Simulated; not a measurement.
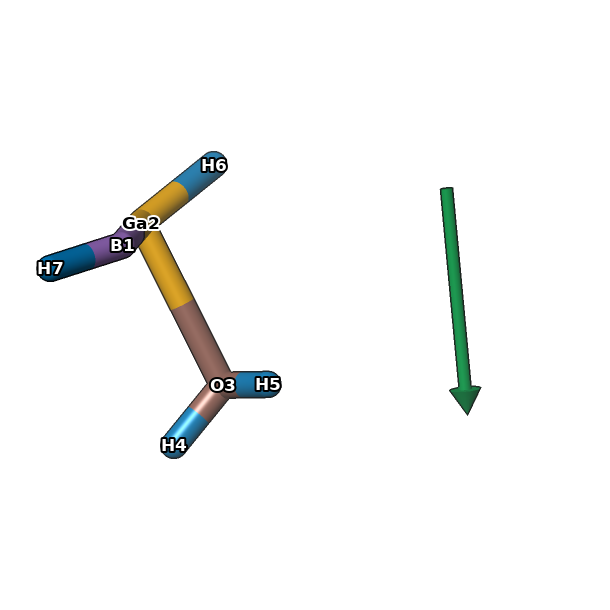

The arrow beside the molecule shows the direction of the dipole moment, from the negative to the positive end (its length means nothing). The geometry was computed by an optimisation with PBE0-D4/def2-TZVP. No frequency run is at hand to confirm it as a minimum. Method: RKS PBE0-D4/def2-TZVP.

Question: How large is the dipole moment?

Answer: 3.16 D; it points from the side of H6 to the side of H4 (the outermost atoms at the two ends).

Time and hardware: the PBE0-D4/def2-TZVP run behind this (7 atoms in its input) took 42 s on 2 threads of Arm Neoverse V1. The host was shared with other jobs. The program was a development build.
